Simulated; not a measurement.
# States layer by layer in three layers of 1T-VSSe

The density of states of three layers of 1T-VSSe, projected onto the atoms of each layer (LDA+U, 18 × 18 k-points in the plane). Symbols along the top name the layers, the dashed line is the Fermi level. The brightest or darkest 1 % of values share one colour.

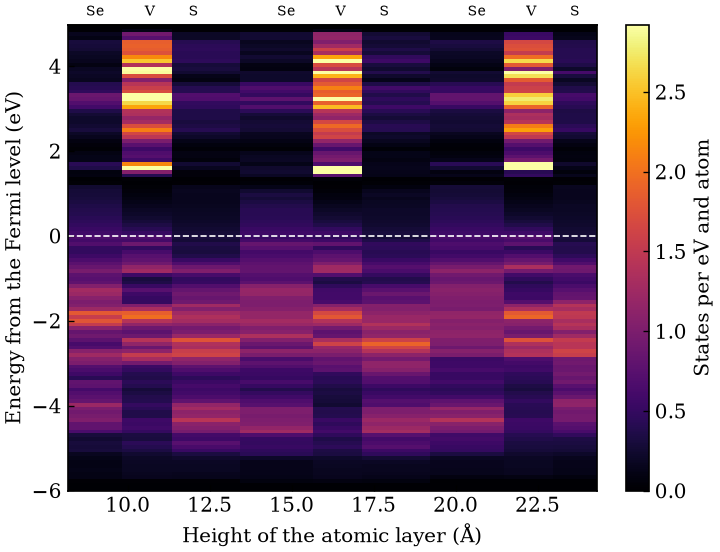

Within 1 eV of the Fermi level the Se layers at 14.8 and 20.6 Å have the most states, 0.58 per eV and atom, and the S layers at 12.0, 17.8 and 23.6 Å the fewest, 0.36. Whether such a sheet can be made isn't tested here.

Unless a measurement is named, the values are calculated.

Run time: 12 min on 8 threads of Arm Neoverse V2, shared host (SCF, bands and DOS, LDA+U, spin-polarised, VSeS, 9 atoms, k-mesh 18×18×1, cutoff 420 eV).
